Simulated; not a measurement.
# Simulated STM of Rh(100)-(3x1) missing row, part 2 of 3

Wanted: filled- and empty-state images of Rh(100)-(3x1) missing row.

Plane-wave DFT, PBE-D3(BJ), built-in PAW (the session's first sound run).

So far, work function, upper face (eV): step 2 (relaxation) 4.80.

### Step 3. Images and spectra

This step: plane-wave DFT, PBE-D3(BJ), built-in PAW; Tersoff-Hamann images.

In the Tersoff-Hamann model the current follows the density of the states between the Fermi level and the bias, at the tip's place. That density is a faint tail, so the mesh is dense, empty bands are added and converged tightly, and narrow windows give the spectrum.

input.yaml

```yaml
crystal:
  lattice:
    - [8.0610173055, 0.0, 0.0]
    - [0.0, 2.6870057685, 0.0]
    - [0.0, 0.0, 22.7]
  atoms:
    - { symbol: Rh, position: [0.1666666667, 0.5, 0.3744493392] }
    - { symbol: Rh, position: [0.5000000017, 0.5, 0.3744493392] }
    - { symbol: Rh, position: [0.8333333317, 0.5, 0.3744493392] }
    - { symbol: Rh, position: [1.7e-09, 0.0, 0.4581497797] }
    - { symbol: Rh, position: [0.3333333317, 0.0, 0.4581497797] }
    - { symbol: Rh, position: [0.6666666667, 0.0, 0.4581497797] }
    - { symbol: Rh, position: [0.1666666667, 0.5, 0.5393973777] }
    - { symbol: Rh, position: [0.5062104815, 0.5, 0.5427100406] }
    - { symbol: Rh, position: [0.8271228518, 0.5, 0.5427100406] }
    - { symbol: Rh, position: [0.0032602114, 0.0, 0.6202129803] }
    - { symbol: Rh, position: [0.3300731219, 0.0, 0.6202129803] }
kpoints:
  mp_grid: { grid: [8, 22, 1] }
hamiltonian:
  xc: pbe
  dispersion: d3bj
scf:
  occupations: { method: fermi_dirac, width: 0.05 }
  convergence: { dr2_threshold: 1.0e-09 }
  n_extra_bands: 23
efield:
  axis: 3
  dipole_correction: true
  ramp_position: 0.97
  ramp_width: 0.06
output:
  band_densities:
    - { e_range: [-0.1, 0] }
    - { e_range: [-0.5, 0] }
    - { e_range: [-1.0, 0] }
    - { e_range: [0, 0.1] }
    - { e_range: [0, 0.5] }
    - { e_range: [0, 1.0] }
    - { e_range: [-2.0, -1.8] }
    - { e_range: [-1.8, -1.6] }
    - { e_range: [-1.6, -1.4] }
    - { e_range: [-1.4, -1.2] }
    - { e_range: [-1.2, -1.0] }
    - { e_range: [-1.0, -0.8] }
    - { e_range: [-0.8, -0.6] }
    - { e_range: [-0.6, -0.4] }
    - { e_range: [-0.4, -0.2] }
    - { e_range: [-0.2, 0.0] }
    - { e_range: [0.0, 0.2] }
    - { e_range: [0.2, 0.4] }
    - { e_range: [0.4, 0.6] }
    - { e_range: [0.6, 0.8] }
    - { e_range: [0.8, 1.0] }
    - { e_range: [1.0, 1.2] }
    - { e_range: [1.2, 1.4] }
    - { e_range: [1.4, 1.6] }
    - { e_range: [1.6, 1.8] }
    - { e_range: [1.8, 2.0] }
  band_residual_tolerance: 0.0001
  dos: { projected: true, e_range: [-5, 4] }
  write_potential: true
  write_density: true
  volumetric_format: npy
```

Command:

```console
$ dft run input.yaml --threads 4 --pin off --max-ram 6144MiB --backend cpu --events-out ev --progress --plain --runs-dir out
```

Numbers of over 12 decimals in the logs are rounded to 6 here.

What it wrote:

```text
[...]
Crystal: 11 atoms, lattice volume = 491.682 Å³
Basis set: ecut = 420 eV, 9673 PW (Γ)
Bands: 117, of which v1, the nominal top of the filled ones, is band 94 counted from 1 (93 counted from 0)
Symmetry: 4 space group operations
[...]
k-points: 60 of 176
[...]
SCF iter   1: F=—  HF=-70429.589876 eV  |F-HF|=—  |Δ(HF+E_count)|=         —  Δρ=8.78e-3  dr2=1.93e0  ethr=1.77e-3  p=0.033 e·Å  D=1.20e-2 V/Å  ΔV_dip=-0.27 eV  dr2_dipole=4.14e-1  V_vac-E_F(+/−)=4.56/4.83 eV  ⟨swp⟩=8.5  Hψ=32322  notcnv=0  defer=283
[...]
SCF iter  12: F=-70429.552759 eV  HF=-70429.552759 eV  |F-HF|=1.67e-9  |Δ(HF+E_count)|=   1.36e-8  Δρ=1.57e-7  dr2=2.52e-10  ethr=1.00e-12  p=0.031 e·Å  D=1.14e-2 V/Å  ΔV_dip=-0.26 eV  dr2_dipole=1.88e-11  V_vac-E_F(+/−)=4.80/5.06 eV  ⟨swp⟩=20.3  Hψ=27249  notcnv=0
SCF 1 converged in 12 iterations: F = -70429.552759 eV  dr2 = 2.52e-10
[...]
NSCF: frozen V_eff on 15 k-points
efield: sawtooth ramp at fractional position 0.9700 (kept from the solve that this one continues, or follows in the run), width 0.0600; the density the first Hamiltonian is built on has a dipole p = 0.031 e·Å; the dipole correction subtracts the counter field D = 1.14e-2 V/Å, which shifts the + side's vacuum level by -0.26 eV against the − side's; the planar-averaged density in the ramp window peaks in size at 4.1e-6 e/Å³
[...]
SCF converged after 12 iterations
Free energy (F): -70429.552759 eV
[...]
Internal energy: -70429.372965 eV  (E = F + TS)
E sigma→0 (E₀):  -70429.462862 eV
Entropy (-TS):   -0.179794 eV (-16.345 meV/atom)
Fermi energy:    3.471607 eV
Dipole field:    D = 0.011420 V/Å  (p = 0.031030 e·Å, saw-weighted, corrected)
Work function:   Φ+ = 4.8013 eV   Φ− = 5.0606 eV
[...]
--- Band table (eV; the first three rows and the last of 60) ---
  k-point 0: bands = [... 90 lower, 3.1043, 3.2094, 3.2385, 3.2645, 3.4159, 3.5496, 3.5927, 3.6984, ... 19 higher]
  k-point 1: bands = [... 90 lower, 3.0459, 3.2206, 3.2668, 3.3580, 3.4317, 3.5077, 3.6502, 3.6891, ... 19 higher]
  k-point 2: bands = [... 90 lower, 3.0703, 3.1374, 3.2883, 3.3006, 3.3394, 3.5353, 3.6137, 3.6276, ... 19 higher]
  k-point 59: bands = [... 90 lower, 3.7165, 3.7861, 3.9688, 3.9734, 4.1511, 4.3530, 4.4769, 4.6059, ... 19 higher]
--- Band densities, each state counted as filled ---
  window                                       electrons  max residual (eV)  cut levels
  e_range: [-0.1, 0]                            2.363636             3.7e-6           0
  e_range: [-0.5, 0]                           10.284091             3.7e-6           0
  e_range: [-1, 0]                             20.500000             3.7e-6           0
  e_range: [0, 0.1]                             2.193182             1.7e-5           0
  e_range: [0, 0.5]                             9.272727             3.7e-5           0
  e_range: [0, 1]                              16.909091             4.7e-5           0
  e_range: [-2, -1.8]                           3.806818             2.6e-6           0
  e_range: [-1.8, -1.6]                         3.102273             2.4e-6           0
  e_range: [-1.6, -1.4]                         3.477273             2.7e-6           0
  e_range: [-1.4, -1.2]                         3.772727             2.5e-6           0
  e_range: [-1.2, -1]                           3.670455             2.6e-6           0
  e_range: [-1, -0.8]                           3.636364             2.5e-6           0
  e_range: [-0.8, -0.6]                         4.443182             2.5e-6           0
  e_range: [-0.6, -0.4]                         3.886364             2.6e-6           0
  e_range: [-0.4, -0.2]                         3.943182             2.7e-6           0
  e_range: [-0.2, 0]                            4.590909             3.7e-6           0
  e_range: [0, 0.2]                             4.159091             2.7e-5           0
  e_range: [0.2, 0.4]                           3.375000             3.7e-5           0
  e_range: [0.4, 0.6]                           3.784091             4.4e-5           0
  e_range: [0.6, 0.8]                           3.909091             4.7e-5           0
  e_range: [0.8, 1]                             1.681818             4.3e-5           0
  e_range: [1, 1.2]                             0.784091             4.0e-5           0
  e_range: [1.2, 1.4]                           0.659091             3.7e-5           0
  e_range: [1.4, 1.6]                           0.806818             3.4e-5           0
  e_range: [1.6, 1.8]                           0.511364             2.2e-5           0
  e_range: [1.8, 2]                             0.727273             3.1e-5           0
```

It took 2.6 min on 4 threads of Intel Xeon Platinum 8259CL at 2.50GHz (Skylake/Cascade Lake), shared host; peak memory 3.8 GiB.

The column dr2 measures how far the density is from self-consistency, as an energy; F and HF (Harris–Foulkes) agree once it is small.

This step gave:

```yaml
energy_at_zero_smearing: -70429.4629 eV
work_function_upper_face: 4.801 eV
work_function_lower_face: 5.061 eV
dipole_along_the_normal: 0.03103 e·Å
decay_constant_at_minus_0p1_v: 1.236 Å⁻¹
decay_constant_at_minus_0p5_v: 1.231 Å⁻¹
decay_constant_at_minus_1_v: 1.233 Å⁻¹
decay_constant_at_plus_0p1_v: 1.184 Å⁻¹
decay_constant_at_plus_0p5_v: 1.133 Å⁻¹
decay_constant_at_plus_1_v: 1.107 Å⁻¹
step_between_the_vacuum_levels: -0.2592 eV
```

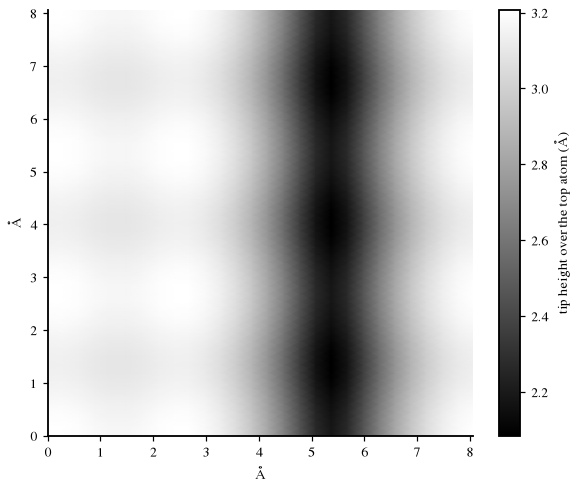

Tip height over the top atom over a1 and a2. Constant current at the density 2.015e-04 e/Å^3, sample bias +0.5 V. The cell is repeated, with its origin at the lower left corner.

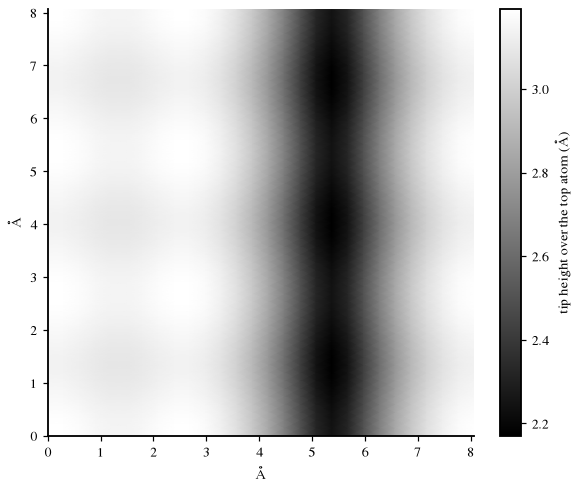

Tip height over the top atom over a1 and a2. Constant current at the density 3.889e-04 e/Å^3, sample bias +1 V. The cell is repeated, with its origin at the lower left corner.

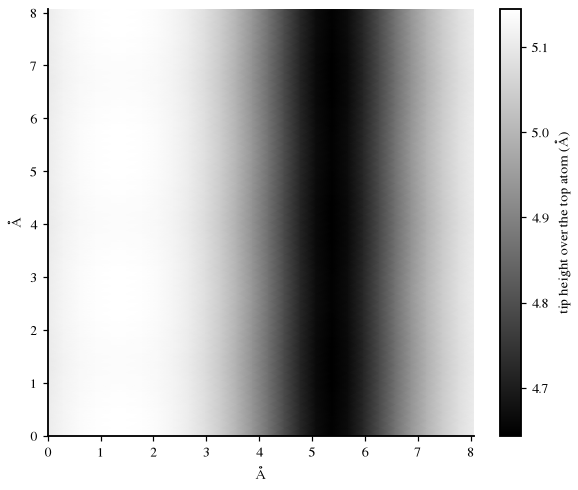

Tip height over the top atom over a1 and a2. Constant current at the density 4.641e-06 e/Å^3, sample bias +1 V. The cell is repeated, with its origin at the lower left corner.

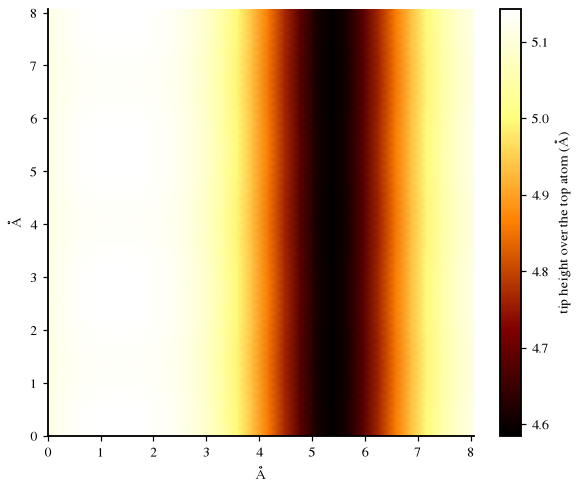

Tip height over the top atom over a1 and a2. Constant current at the density 1.474e-06 e/Å^3, sample bias -0.5 V. The cell is repeated, with its origin at the lower left corner.

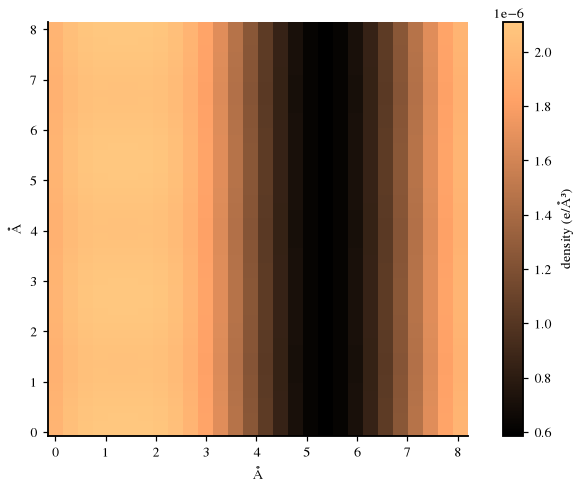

Density over a1 and a2. Constant height 5 Å over the top atom, sample bias -0.5 V. The cell is repeated, with its origin at the lower left corner.

The local density of states 4 A over the top atom by energy, zero at the Fermi level; values in e/(Å³ eV):

| energy (eV) | mean over the cell | over Rh (atom 10) |
| --- | --- | --- |
| -1.90 | 4.0e-6 | 5.8e-6 |
| -1.70 | 3.7e-6 | 4.5e-6 |
| -1.50 | 5.2e-6 | 6.7e-6 |
| -1.30 | 8.4e-6 | 1.1e-5 |
| -1.10 | 9.0e-6 | 1.3e-5 |
| -0.90 | 2.0e-5 | 2.9e-5 |
| -0.70 | 4.5e-5 | 6.5e-5 |
| -0.50 | 3.2e-5 | 4.6e-5 |
| -0.30 | 3.8e-5 | 5.5e-5 |
| -0.10 | 3.6e-5 | 5.3e-5 |
| -0.05 | 3.2e-5 | 4.6e-5 |
| 0.05 | 4.6e-5 | 6.6e-5 |
| 0.10 | 3.8e-5 | 5.5e-5 |
| 0.30 | 4.2e-5 | 5.8e-5 |
| 0.50 | 4.9e-5 | 6.8e-5 |
| 0.70 | 5.4e-5 | 7.0e-5 |
| 0.90 | 3.6e-5 | 4.8e-5 |
| 1.10 | 5.8e-5 | 7.9e-5 |
| 1.30 | 5.7e-5 | 7.7e-5 |
| 1.50 | 1.2e-4 | 1.6e-4 |
| 1.70 | 4.9e-5 | 6.3e-5 |
| 1.90 | 2.2e-4 | 2.7e-4 |

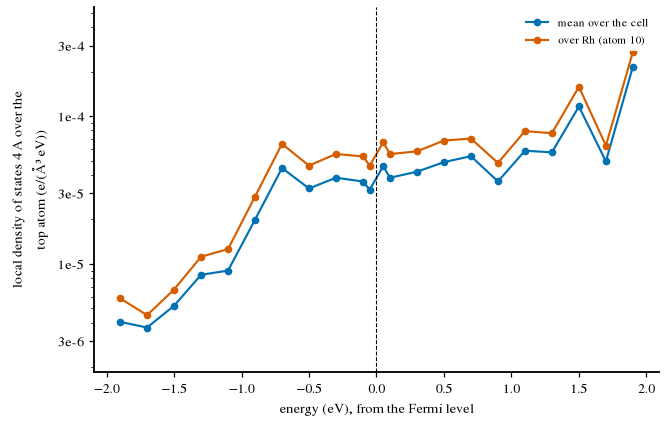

Local density of states 4 A over the top atom against energy.

States from -0.5 to 0 eV. Table of planar mean of the window's density by height over the top atom:

| height over the top atom (Å) | planar mean of the window's density (e/Å³) |
| --- | --- |
| 1.50 | 0.00701 |
| 1.75 | 0.00397 |
| 2.00 | 0.00220 |
| 2.25 | 0.00122 |
| 2.50 | 6.7e-4 |
| 2.75 | 3.7e-4 |
| 3.00 | 2.0e-4 |
| 3.25 | 1.1e-4 |
| 3.50 | 6.0e-5 |
| 3.75 | 3.3e-5 |
| 4.00 | 1.8e-5 |
| 4.25 | 9.5e-6 |
| 4.50 | 5.1e-6 |
| 4.75 | 2.7e-6 |
| 5.00 | 1.5e-6 |
| 5.25 | 7.9e-7 |
| 5.50 | 4.2e-7 |
| 5.75 | 2.3e-7 |
| 6.00 | 1.2e-7 |
| 6.25 | 6.6e-8 |
| 6.50 | 3.6e-8 |
| 6.75 | 1.9e-8 |
| 7.00 | 1.1e-8 |

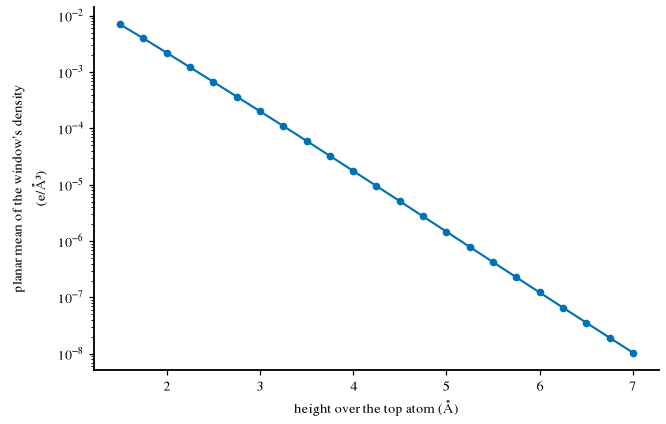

Planar mean of the window's density, plotted against height over the top atom.

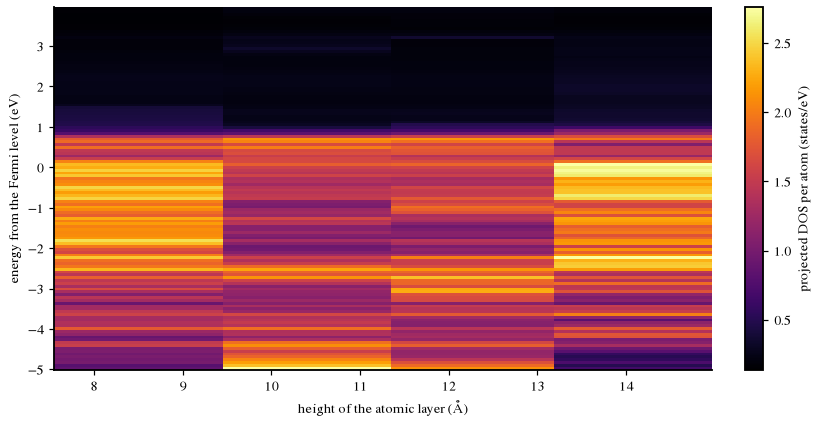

Projected DOS per atom over height of the atomic layer and energy from the Fermi level. Layers: Rh3 Rh3 Rh3 Rh2 from below.

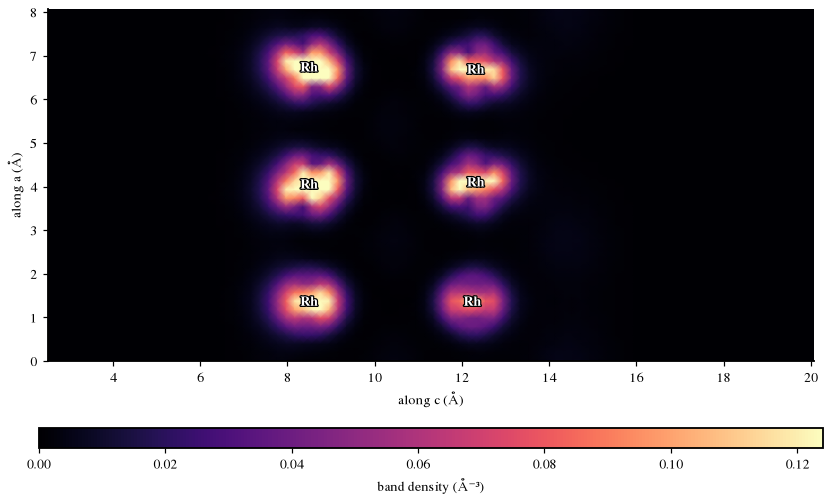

Band density in the ca plane at fractional y = 0.500, with atoms of Rh within 0.2 Å of it. The far vacuum is left out of the map.

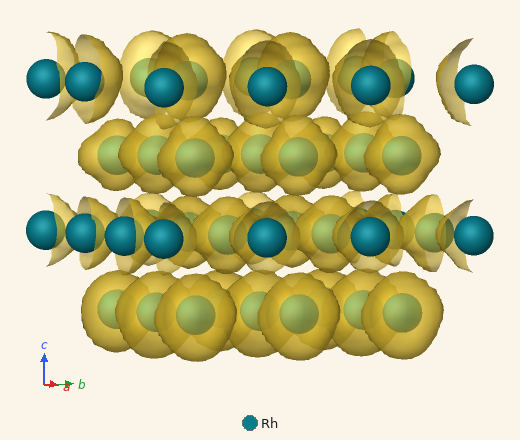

Surface of band density = 0.019 Å⁻³, which holds about 70 % of the integral of its size. 1×3×1 cells are drawn.

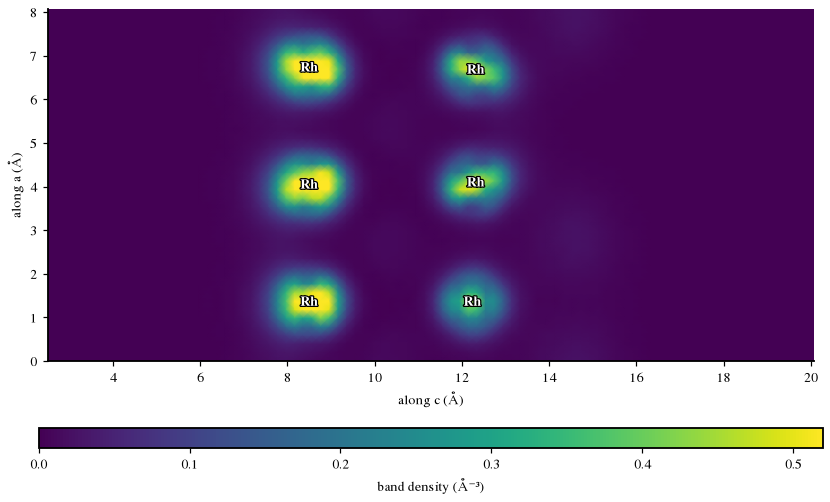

Band density in the ca plane at fractional y = 0.500, with atoms of Rh within 0.2 Å of it. The far vacuum is left out of the map.

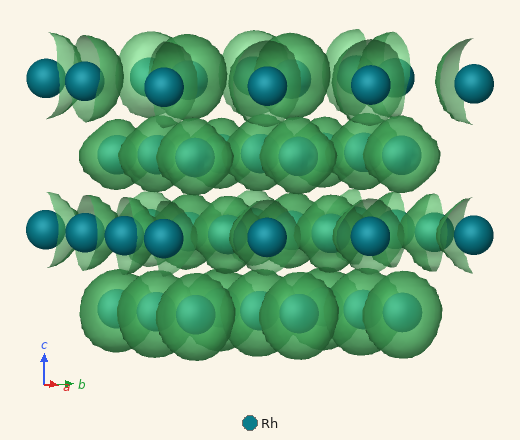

Surface of band density = 0.078 Å⁻³, which holds about 70 % of the integral of its size. 1×3×1 cells are drawn.

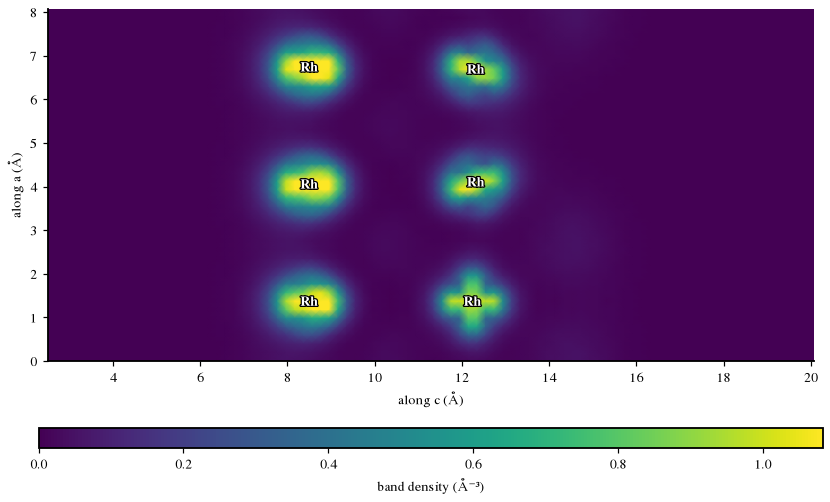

Band density in the ca plane at fractional y = 0.500, with atoms of Rh within 0.2 Å of it. The far vacuum is left out of the map.

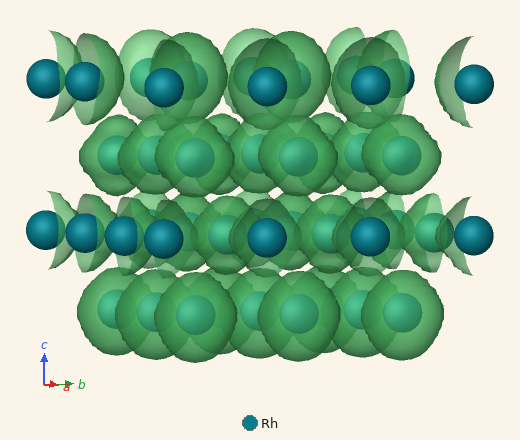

Surface of band density = 0.14 Å⁻³, which holds about 70 % of the integral of its size. 1×3×1 cells are drawn.

By hand: a state at energy E under a flat barrier decays with κ = 0.512 √(barrier in eV) Å⁻¹. For the window at +0.1 V the mean barrier is 4.80 − (+0.05) = 4.75 eV, so κ = 1.12 Å⁻¹ for states at the zone centre; the fit gives 1.18 Å⁻¹. It is larger, as for states with momentum along the surface, which decay faster.

Over the biases and setpoints the corrugation runs from 0.46 to 1.3 Å.

(Part 2 of 3 ends here.)

[Logs are printed without paths, hosts, clocks, repeated set-up lines and the standing remarks that a program may print on its own settings, such as how far it seeks lower states.]

[Hosts, paths, dates, database ids (printed as entryN), source tags and the programs' standing remarks are cut or masked in the printed files.]
